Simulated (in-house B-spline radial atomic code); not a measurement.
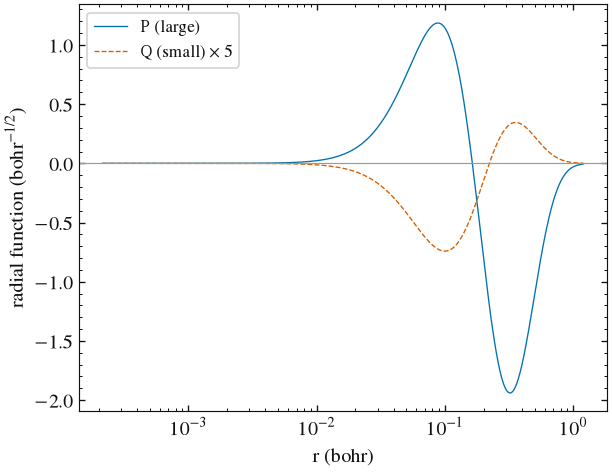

The neptunium ion Np³⁵⁺; electrons: [Kr] 4d10 4f12 (open shells shared over both j by 2j + 1). Method: Dirac-Hartree-Fock, average of configuration, Fermi nucleus, basis-set limit; computed with an in-house B-spline radial code.

The plot shows the large and small radial components of the 4d5/2 spinor.

### Read the plot.

The spinor has κ = −3: the large component has l = 2 and 1 radial node (r = 0.164 bohr), the small one has l = 3. The small component carries 0.31 % of the norm; ⟨r⟩ = 0.342 bohr and the eigenvalue is −1858 eV.

A run of the calculation behind this took 1.5 s of wall time on one thread (processor not recorded).
